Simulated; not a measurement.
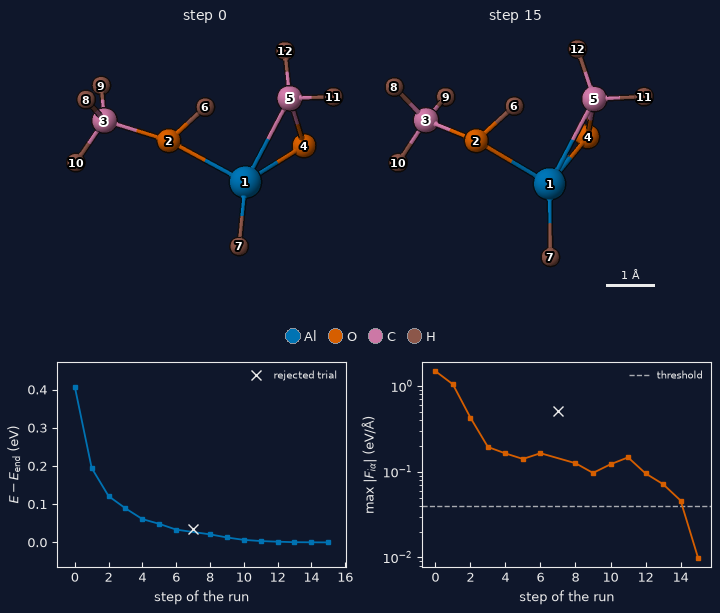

First and last geometry of a constrained relaxation of C$_{2}$H$_{7}$AlO$_{2}$, with the history of the run. A ball-and-stick model, seen face on.

The reaction that was planned forms O2–H6, Al1–C5 and breaks Al1–O2, C5–H6 (atoms numbered from 1 in input order).

Level of theory: RKS PBE0-D4/def2-SVP.

Input file:
```yaml
crystal:
  periodic: [false, false, false]
  atoms:
    - {symbol: Al, position_ang: [-0.921400, -0.265500, -1.060400]}
    - {symbol: O, position_ang: [0.266100, -0.674800, 0.255100]}
    - {symbol: C, position_ang: [1.093700, -1.259300, 1.245000]}
    - {symbol: O, position_ang: [-1.982700, 0.957400, -0.629500]}
    - {symbol: C, position_ang: [-0.603600, 1.681700, -0.743700]}
    - {symbol: H, position_ang: [0.319700, 0.392900, 0.043600]}
    - {symbol: H, position_ang: [-0.863900, -1.248600, -2.199100]}
    - {symbol: H, position_ang: [2.142700, -1.037800, 1.035100]}
    - {symbol: H, position_ang: [0.829100, -0.881400, 2.234700]}
    - {symbol: H, position_ang: [0.942700, -2.337800, 1.219800]}
    - {symbol: H, position_ang: [-0.712300, 2.387900, -1.569400]}
    - {symbol: H, position_ang: [-0.510100, 2.285300, 0.168800]}
basis:
  gaussian: {orbitals: def2-SVP}
hamiltonian: {xc: pbe0, dispersion: d4}
relax: {f_tol: 0.04, max_steps: 150, escape_saddle: false, constraints: [{distance: [1, 5]}, {distance: [0, 4]}, {distance: [0, 1]}, {distance: [4, 5]}]}
```

Command:
```bash
dft run in.yaml --threads 8 --pin off --events-out ev --progress --plain --max-ram 19148MiB
```

**Did the run converge, and what did it change?**

It converged. After 14 accepted moves (15 points after the start) the energy has fallen by 0.408 eV. The largest force component left free by the constraints goes from 1.5 to 0.0098 eV/Å. The line search rejected the trial step at point 7 of the run, counted from 0. The largest move after the best rigid fit is that of H9, 0.76 Å. By element the largest moves are H 0.76 Å, O 0.67 Å, C 0.24 Å, Al 0.18 Å. Among the contacts that change: O4–C5 1.562 → 1.463 Å, Al1–H7 1.505 → 1.570 Å, Al1–O4 1.676 → 1.738 Å, C5–H12 1.098 → 1.110 Å. Among the angles between lasting bonds that change: Al1–O2–C3 168.4° → 128.8°, C5–Al1–H7 138.6° → 148.6°, O2–Al1–O4 113.1° → 105.1°. Cost: 14 s on 8 threads of Arm Neoverse V2, with other jobs on the host.

```json
{"step": "0", "E − E(0), eV": "0.0000", "largest force component, eV/Å": "1.5002", "note": ""}
{"step": "1", "E − E(0), eV": "-0.2129", "largest force component, eV/Å": "1.0513", "note": ""}
{"step": "2", "E − E(0), eV": "-0.2864", "largest force component, eV/Å": "0.4292", "note": ""}
{"step": "3", "E − E(0), eV": "-0.3185", "largest force component, eV/Å": "0.1947", "note": ""}
{"step": "4", "E − E(0), eV": "-0.3466", "largest force component, eV/Å": "0.1639", "note": ""}
{"step": "5", "E − E(0), eV": "-0.3591", "largest force component, eV/Å": "0.1411", "note": ""}
{"step": "6", "E − E(0), eV": "-0.3742", "largest force component, eV/Å": "0.1647", "note": ""}
{"step": "7", "E − E(0), eV": "-0.3727", "largest force component, eV/Å": "0.5146", "note": "rejected"}
{"step": "8", "E − E(0), eV": "-0.3866", "largest force component, eV/Å": "0.1259", "note": ""}
{"step": "9", "E − E(0), eV": "-0.3947", "largest force component, eV/Å": "0.0969", "note": ""}
{"step": "10", "E − E(0), eV": "-0.4010", "largest force component, eV/Å": "0.1223", "note": ""}
{"step": "11", "E − E(0), eV": "-0.4041", "largest force component, eV/Å": "0.1472", "note": ""}
{"step": "12", "E − E(0), eV": "-0.4058", "largest force component, eV/Å": "0.0956", "note": ""}
{"step": "13", "E − E(0), eV": "-0.4071", "largest force component, eV/Å": "0.0716", "note": ""}
{"step": "14", "E − E(0), eV": "-0.4074", "largest force component, eV/Å": "0.0461", "note": ""}
{"step": "15", "E − E(0), eV": "-0.4077", "largest force component, eV/Å": "0.0098", "note": ""}
```
